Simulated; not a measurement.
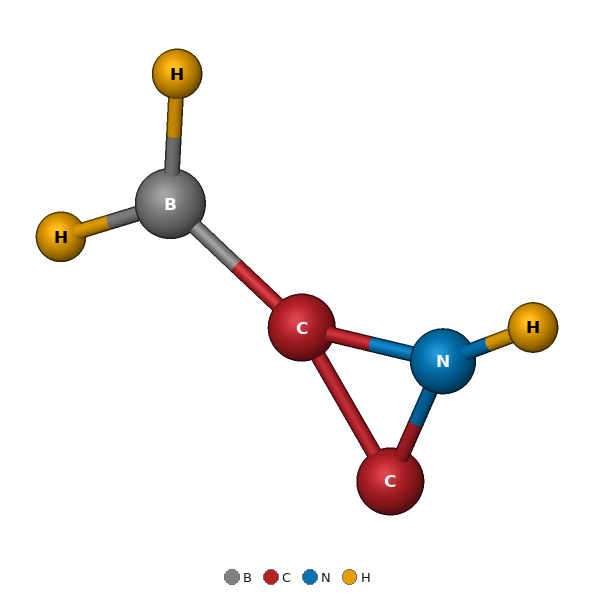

State: neutral, doublet. The computed structure is the end point of a PBE-D4/def2-SVP optimisation. No frequency run is at hand to confirm it as a minimum. Properties computed with UKS PBE-D4/def2-SVP.

Computed properties:

The species is C₂H₃BN.
- dipole moment: 3.46 D
- ⟨S²⟩ of the determinant: 0.754
- dispersion correction: −10.1 kJ/mol

Run time: the run behind this (7 atoms in its input) took 13 s on 2 threads of Arm Neoverse V1. The host was shared, so the time is rough. The program was a development build.
